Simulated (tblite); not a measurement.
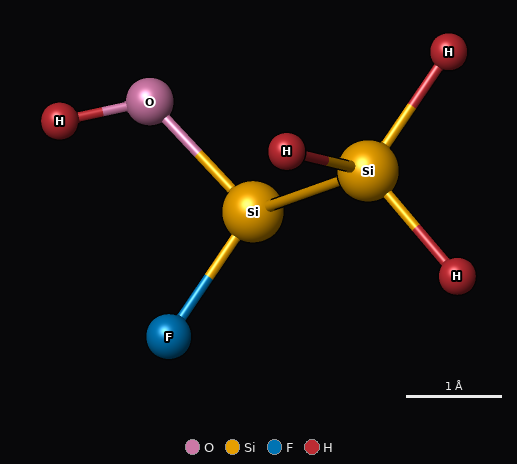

Fig. 1: The structure as given in the input (ball-and-stick view, seen at a tilt). Bond lengths as drawn: F–Si 1.60 Å, H–O 0.98 Å, H–Si 1.49 to 1.52 Å, O–Si 1.63 Å and Si–Si 2.24 Å.

## Polarizability calculation of Si2H4OF

System: Si2H4OF, multiplicity 4.
Method: IPEA1-xTB, U-SCC (tblite 0.8.0).

The geometry: force field.

## Input (run.py)
```python
# IPEA1-xTB finite-field polarizability
import json
import numpy as np
from tblite.interface import Calculator
from tblite.library import ffi

symbols = ["O", "Si", "F", "Si", "H", "H", "H", "H"]
numbers = np.array([8, 14, 9, 14, 1, 1, 1, 1])
positions = np.array([
    [1.523700, 1.263800, -0.693200],
    [1.121000, -0.064900, 0.167800],
    [1.598600, -1.287000, -0.746800],
    [-1.062900, -0.244700, 0.623600],
    [1.796200, 1.136100, -1.625500],
    [-1.597000, 0.899300, 1.468000],
    [-1.914900, -0.265500, -0.621900],
    [-1.372600, -1.494100, 1.372200],
]) / 0.529177210903

def dipole(field):
    calc = Calculator("IPEA1-xTB", numbers, positions, charge=0, uhf=3)
    calc.set("verbosity", 0)
    calc.set("accuracy", 0.01)
    calc.add("spin-polarization", 1.0)
    calc.add("electric-field", ffi.new("double[3]", list(field)))
    return calc.singlepoint()

F = 0.002  # field step, atomic units
res = dipole([0.0, 0.0, 0.0])
alpha = np.array([(dipole(F * v).get('dipole') - dipole(-F * v).get('dipole')) / (2 * F) for v in np.eye(3)])
print(f"E = {res.get('energy'):.8f} Eh")
print("polarizability tensor (bohr^3)")
for row in alpha:
    print("".join(f"{v:12.4f}" for v in row))
w = np.linalg.eigvalsh((alpha + alpha.T) / 2)
print("principal values", np.round(w, 3), " isotropic %.3f" % w.mean())
out = {k: np.asarray(res.get(k)).tolist() for k in ("energy", "gradient", "charges", "dipole", "orbital-energies", "orbital-occupations")}
out.update(symbols=symbols, positions=(positions * 0.529177210903).tolist(), alpha=alpha.tolist())
json.dump(out, open("results.json", "w"))
```

Run as:
```bash
python run.py
```

## Output
```
E = -16.09609205 Eh
polarizability tensor (bohr^3)
    107.1113     15.1244    -26.0943
     15.0812     89.5106    -18.4068
    -25.9125    -18.3743     82.9620
principal values [ 63.298  81.159 135.127]  isotropic 93.195
```

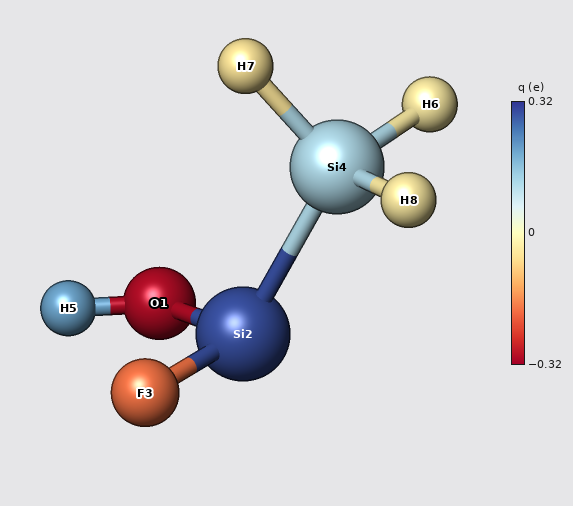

Fig. 2: Mulliken charges, as the colour of each atom (ball-and-stick view, seen at a tilt; atoms are numbered from 1 in the order of the input). By element: O −0.30, Si +0.12 to +0.29, F −0.18 and H −0.05 to +0.20 e.

## Results in brief

```tsv
quantity	value
outcome	converged
total energy	−16.096092 hartree
basis functions	36
largest force	1.806 eV/Å
dipole moment	0.25 D
hardware	1 thread of Arm Neoverse V2, 128 GiB of memory available, shared host
peak memory	0.11 GiB
```

The tblite run behind this (8 atoms in its input) took 0.18 s (wall time) on one thread of Arm Neoverse V2. The machine was shared, so the time is rough.
